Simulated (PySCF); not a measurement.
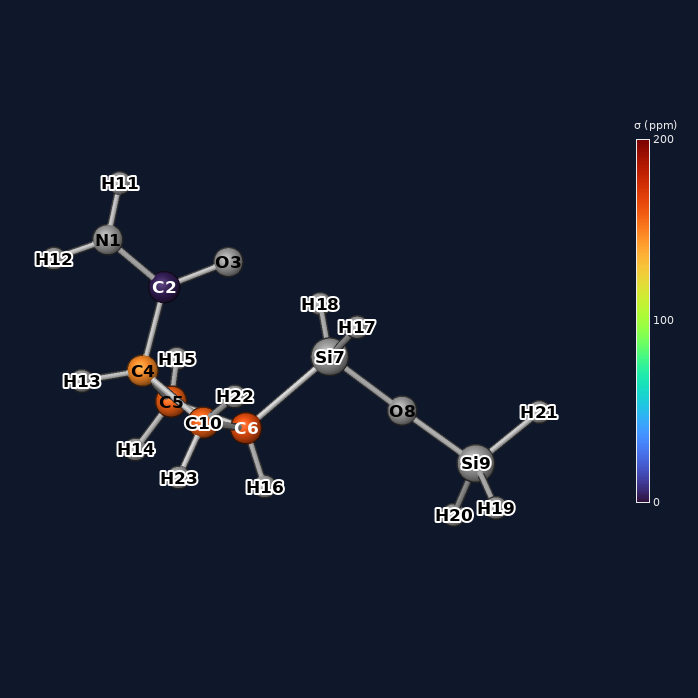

Atoms are coloured by their isotropic NMR shieldings (C only, the others grey). The geometry was computed by an optimisation with GFN2-xTB. No frequency run is at hand to confirm it as a minimum. Properties computed with GIAO PBE0/pcSseg-1 NMR shielding, non-relativistic, gas phase (PySCF 2.14.0).

Give the isotropic NMR shieldings of the C atoms atom by atom.

```tsv
atom	σ (ppm)
C2	3.5
C4	146.2
C5	158.3
C6	163.6
C10	158.1
```

The geometry is semi-empirical. Around Si such bond lengths and angles can be off by a tenth of an ångström or more and by several degrees, and values that hang on the shape move with them.

Run time: the PBE0/pcSseg-1 NMR shielding run behind this (23 atoms in its input) took 2 min (wall time) on one thread of Arm Neoverse N1, with a peak memory of 1.1 GiB. The host was shared with other jobs.
